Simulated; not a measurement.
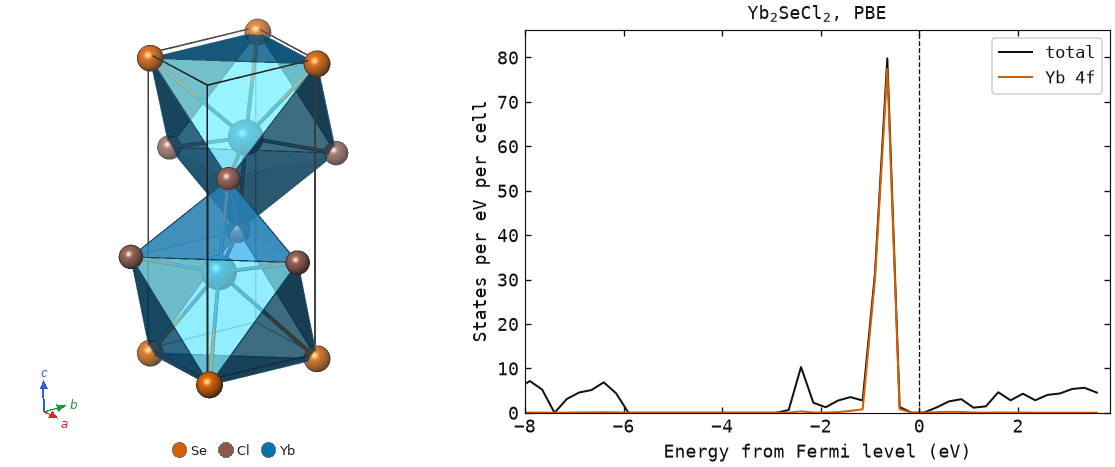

Density of states, beside the structure. Energies are counted from the Fermi level. The partial curves are projected on Löwdin-orthogonalised atomic shells.

Structure: Yb$_{2}$SeCl$_{2}$, space group P1, 5 atoms in the cell, a cell with substituted atoms.

Computed with an electronic-structure code: DFT with PBE, PAW plane waves, no spin polarisation, 5×5×3 k mesh.

Where is the centre of the Yb 4f band?

Answer. Over the range shown, the centre of the Yb 4f weight lies 0.7 eV below the Fermi level, and the shell is essentially full.

Where is the tallest peak in the window, and which states make it?

Answer. The tallest peak in the window is at −0.7 eV; by projected weight it is Yb 4f almost alone.

The structure was built from a prototype or by substitution, so it need not be a known phase. The atoms aren't at rest in this cell (largest force 4.7 eV/Å), so the relaxed material can differ. The cell is at 8 GPa in this functional. Spin-orbit coupling is left out, which matters for Yb.

Timing: the run behind this (5 atoms in its input) took 64 s of wall time on 2 threads (processor not recorded). The program was a development build.
